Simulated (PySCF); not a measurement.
# C3H8SSi: what the fields show

The calculation's input:

```
{"job": {"kind": "nmr", "xc": "PBE0", "basis": "pcSseg-1", "pop": false}, "charge": 0, "multiplicity": 1}
C     -1.264200     0.055300     1.609600
C     -1.261200    -0.225800     0.345400
C     -2.559200    -0.372100    -0.422800
S      0.215900    -0.487100    -0.770700
Si     1.996800     0.210400     0.102300
H     -2.229800    -0.156100     2.087400
H     -0.298600     0.012000     1.948000
H     -2.938600    -1.421100    -0.587900
H     -2.501800     0.147800    -1.497600
H     -3.431300    -0.066400     0.124400
H      2.020400     1.575400     1.007900
H      2.756200     0.360400    -1.111900
H      2.362800    -0.837500     0.982600
```

Run with:

```sh
OMP_NUM_THREADS=1 python probes_run.py task.json out
```

Geometry: GFN2-xTB, MD frame at 250 fs, 600 K.

Level of theory: PBE0/pcSseg-1, SCF density, gas phase, non-relativistic (PySCF 2.14.0).

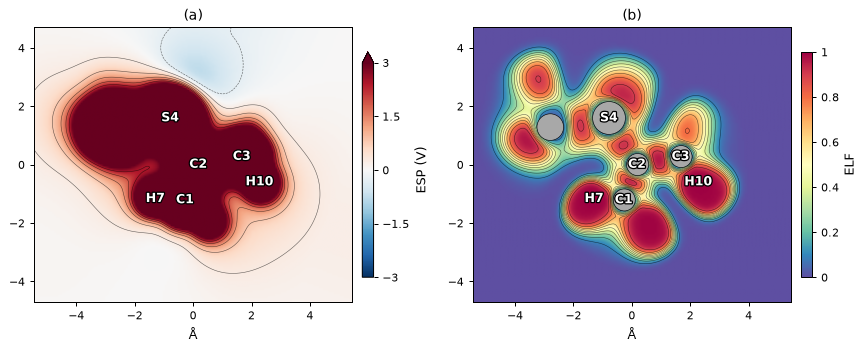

Figure 1. (a) electrostatic potential; (b) electron localisation function on the plane of atoms C1, C2 and C3. Grey discs cover the atomic cores in the ELF map.

### What do the fields say about this system?

The section cuts through C, S and H sites.
C–C (1.30 Å): the ELF peaks at about 0.95 between the atoms: a short, multiple covalent bond.
C–S (1.87 Å): the ELF peaks at about 0.90 between the atoms: localised, covalent bonding.
C–H (1.02 Å): the ELF climbs to about 1 towards the hydrogen, as it does in any bond to H; an ordinary covalent bond to hydrogen.
The ELF also peaks beside S4, away from the bonds: lone-pair regions.
In this plane, outside the dense part of the molecule, the potential is most negative (−0.8 V) near S4.

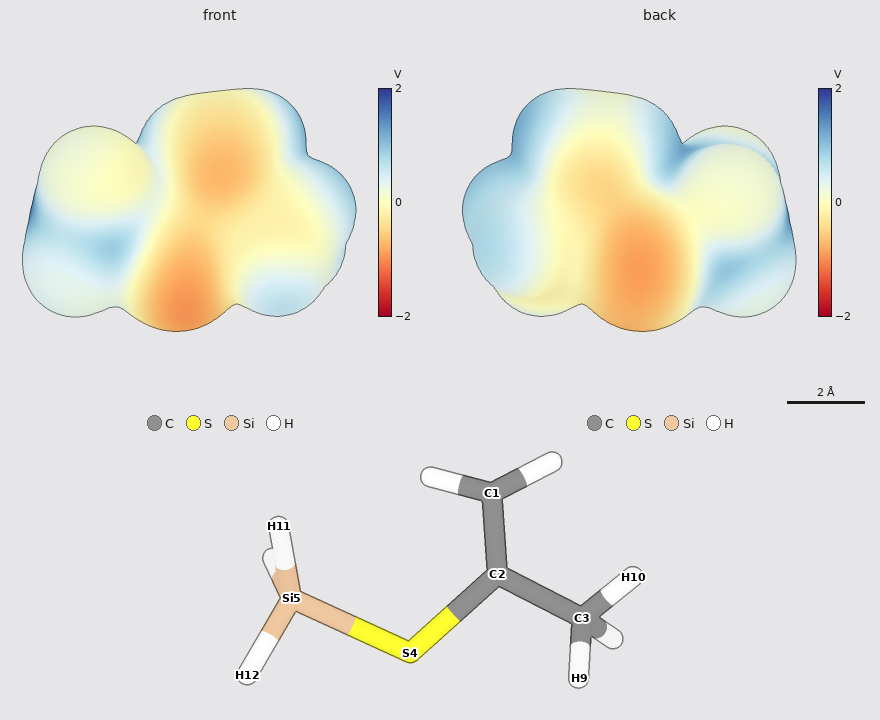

Figure 2. The molecular electrostatic potential painted on the density surface at 0.002 e/bohr³, seen from the front and from behind; red is negative and blue positive. The bare structure is drawn below in the same view.

### Describe the electrostatic potential map.

The most negative region (about −0.9 V) lies over S4, the most positive (about +1.5 V) over Si5.

### How polar is the molecule by this calculation?

Its dipole moment is 0.81 D.

The PBE0/pcSseg-1 NMR shielding run behind this (13 atoms in its input) took 48 s (wall time) on one thread (processor not recorded).
